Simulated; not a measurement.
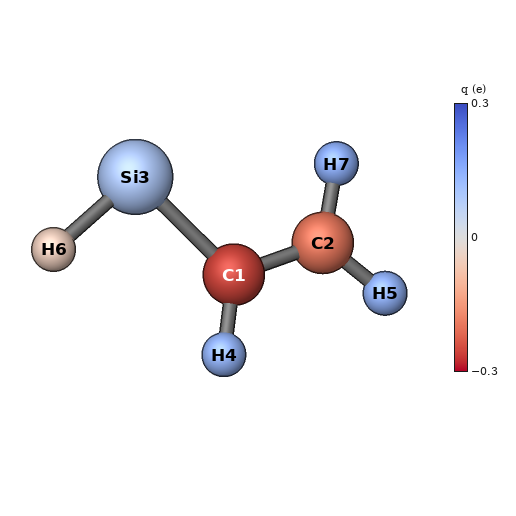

Atoms are coloured by their Mulliken charges. Computed geometry: PBE0-D4/def2-TZVP optimisation. No frequency run is at hand to confirm it as a minimum. Properties computed with RKS PBE0-D4/def2-TZVP.

List the Mulliken charges.

```json
{"atom": "C1", "value (e)": "−0.25"}
{"atom": "C2", "value (e)": "−0.19"}
{"atom": "Si3", "value (e)": "0.09"}
{"atom": "H4", "value (e)": "0.13"}
{"atom": "H5", "value (e)": "0.13"}
{"atom": "H6", "value (e)": "−0.05"}
{"atom": "H7", "value (e)": "0.14"}
```

Mulliken values depend strongly on the basis set and can even reverse the polarity of a bond.

Cost: the PBE0-D4/def2-TZVP run behind this (7 atoms in its input) took 13 s (wall time) on 2 threads of Arm Neoverse V2. The host was shared, so the time is rough. The program was a development build.
